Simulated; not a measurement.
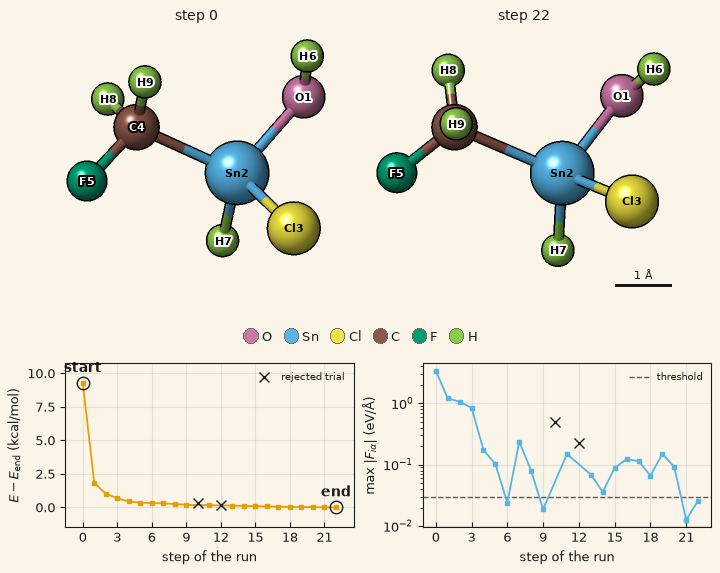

First and last geometry of a relaxation of CH₄ClFOSn (coarse preliminary run), with the history of the run. A ball-and-stick model, seen at a tilt.

The start comes from a force field.

Level of theory: RKS PBE-D4/def2-SVP.

Input file:
```yaml
crystal:
  periodic: [false, false, false]
  atoms:
    - {symbol: O, position_ang: [1.111300, 1.886500, -0.255900]}
    - {symbol: Sn, position_ang: [0.856100, -0.035100, -0.105900]}
    - {symbol: Cl, position_ang: [1.747700, -0.747700, 1.926200]}
    - {symbol: C, position_ang: [-1.147800, -0.527400, -0.165000]}
    - {symbol: F, position_ang: [-1.363900, -1.914200, -0.061100]}
    - {symbol: H, position_ang: [0.531300, 2.313400, 0.482100]}
    - {symbol: H, position_ang: [1.714800, -0.817400, -1.427200]}
    - {symbol: H, position_ang: [-1.619400, -0.184200, -1.130800]}
    - {symbol: H, position_ang: [-1.741800, -0.020000, 0.720400]}
basis:
  gaussian: {orbitals: def2-SVP}
hamiltonian: {xc: pbe, dispersion: d4}
relax: {f_tol: 0.03, max_steps: 200}
```

Command:
```bash
dft run in.yaml --threads 4 --pin off --events-out ev --progress --plain --max-ram 10444MiB
```

> What do the curves and the structures tell?

It converged. The largest moves after the best rigid fit, 0.89 Å, are those of F5 and H9. By element the largest moves are H 0.89 Å, F 0.88 Å, Cl 0.54 Å, O 0.31 Å, C 0.20 Å, Sn 0.04 Å. Near-neighbour distances that change, for instance: Sn2–C4 2.064 → 2.206 Å, C4–H9 1.181 → 1.112 Å, O1–Sn2 1.944 → 2.008 Å, Sn2–Cl3 2.331 → 2.385 Å. Among the angles between lasting bonds that change: C4–Sn2–H7 110.3° → 116.4°, F5–C4–H9 106.9° → 110.6°, Sn2–O1–H6 106.3° → 109.6°. Among other motions, groups turn about Sn2–C4 by about 55°, O1–Sn2 by about 40°. The energy falls by 9.28 kcal/mol in 20 accepted moves (22 points after the start). The largest force component goes from 3.4 to 0.026 eV/Å. The line search rejected the trial steps at points 10, 12 of the run, counted from 0. The forces were under the threshold at step 6 (counted from 0), but the run went on from there. Cost: 27 s on 4 threads of Arm Neoverse V2 (shared host).
